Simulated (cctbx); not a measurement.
# What bonding does to the structure factors of CaHg₂

CaHg₂ (space group P6/mmm, No. 191), with a = 5.046 Å and c = 3.512 Å. Static structure factors of the conventional cell, from a density by PBE in GPAW (a 450 eV cutoff and 5 × 5 × 7 k-points), are set against those of free spherical atoms at the same places. The cell and the atoms were relaxed with PBE first. The right panel gives the relative changes of the structure factors for X-rays and for electrons, without the weakest reflections.

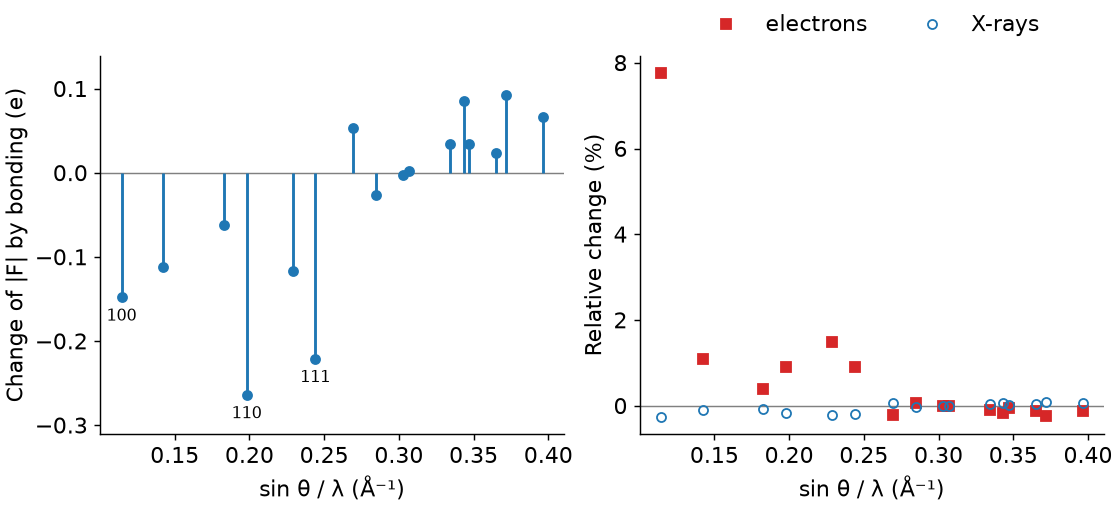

Among the reflections shown the largest change is on 110: |F| goes from 150.73 to 150.47 e, a change of −0.2 %. Electrons feel the nuclei and the electrons together, and at low angles the two nearly cancel, so the same change of density weighs more: for electrons the structure factor of 100 changes by 7.8 %, for X-rays by −0.3 %.

| reflection | d (Å) | free atoms (e) | crystal (e) | change (e) |
| --- | --- | --- | --- | --- |
| 100 | 4.370 | 58.10 | 57.95 | −0.148 |
| 001 | 3.512 | 129.62 | 129.51 | −0.112 |
| 101 | 2.737 | 84.27 | 84.20 | −0.062 |
| 110 | 2.523 | 150.73 | 150.47 | −0.264 |
| 200 | 2.185 | 52.15 | 52.03 | −0.117 |
| 111 | 2.049 | 115.76 | 115.54 | −0.221 |
| 201 | 1.855 | 74.90 | 74.95 | 0.053 |
| 002 | 1.756 | 134.61 | 134.58 | −0.026 |

The run says nothing on whether this crystal structure is the stable one.

Unless a measurement is named, the values are calculated.

Wall times in the study that this comes from, which may hold more runs than are used here (CaHg2), all on 1 thread of Intel Xeon at 2.80GHz (Skylake/Cascade Lake), shared host:

| program | run | level | atoms | k-mesh | cutoff | wall time |
| --- | --- | --- | --- | --- | --- | --- |
| GPAW | SCF and density | PBE | 3 | 7×5×5 | 450 eV | 25 s |
| cctbx | structure factors | – | – | – | – | 0.32 s |

Each time is that of one step. Some steps read the files of earlier runs, which need not all be listed here.
